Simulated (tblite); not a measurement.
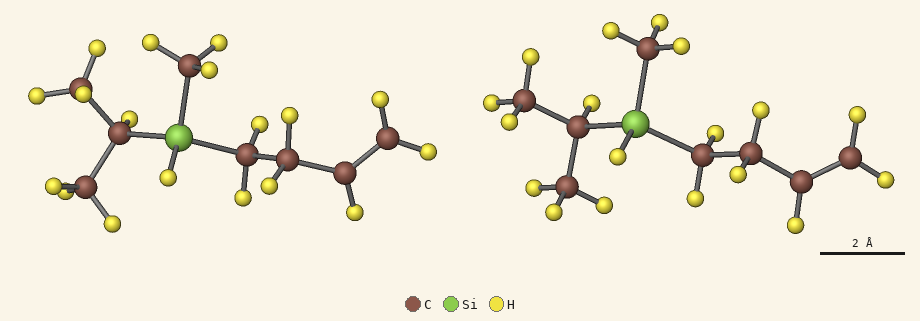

Two geometries of C8H18Si, drawn at one scale. One is the start of a relaxation, the other its converged end. The picture is a ball-and-stick view, seen at a tilt.

The calculation used GFN2-xTB geometry optimisation, gas phase (tblite). 

Which geometry has the lower energy?

Answer. The right one is the relaxed one. The energy falls by 1.037 eV in 197 geometry steps. The atom that moves furthest after the best rigid fit is an H atom (1.29 Å). Largest moves by element: H 1.29 Å, C 0.63 Å, Si 0.42 Å. Near-neighbour distances that change, for instance: C–Si 1.843 → 1.915 Å, C–H 1.138 → 1.085 Å, C–C 1.353 → 1.320 Å, C–H 1.117 → 1.086 Å. Among the angles between lasting bonds that change: C–C–Si 103.1° → 112.8°, H–C–H 124.0° → 116.2°, C–C–H 116.2° → 109.1°. Among other motions, groups turn about C–C by about 35°, C–Si by about 30°, C–Si by about 30°.

Run time: the GFN2-xTB geometry optimisation behind this (27 atoms in its input) took 3.6 s of wall time on one thread of Arm Neoverse N1, with a peak memory of 0.18 GiB. The host was shared with other jobs.
